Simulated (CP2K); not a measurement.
# Formamide dimer: bond lengths and angles

Formamide dimer (C₂H₆N₂O₂), its geometry optimised with PBE in CP2K. Hydrogen atoms carry no label.

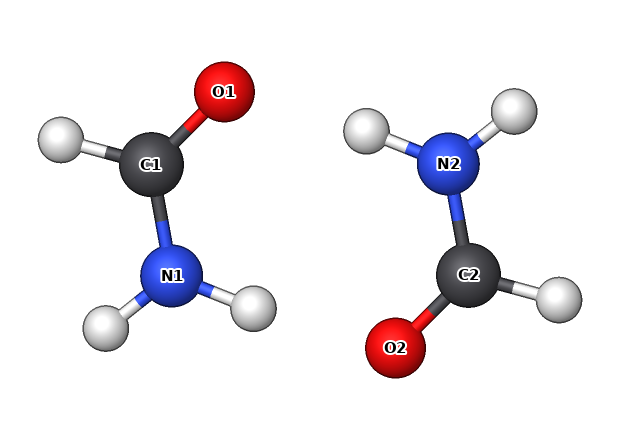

All atoms other than hydrogen lie in one plane, to within 0.01 Å. Among the bonds without hydrogen the shortest is a C–O bond with 1.246 Å, the longest an N–C bond with 1.346 Å.

| bond | length (Å) |
| --- | --- |
| N1–C1 | 1.346 |
| C1–O1 | 1.246 |
| N2–C2 | 1.346 |
| C2–O2 | 1.246 |

```
   angle  degrees
N1–C1–O1    125.5
N2–C2–O2    125.5
```

Cost of the run (CP2K, relaxation, PBE, C2H6N2O2, 12 atoms, basis TZV2P-MOLOPT): 2.4 min of wall time on 2 threads of Arm Neoverse V1, shared host.
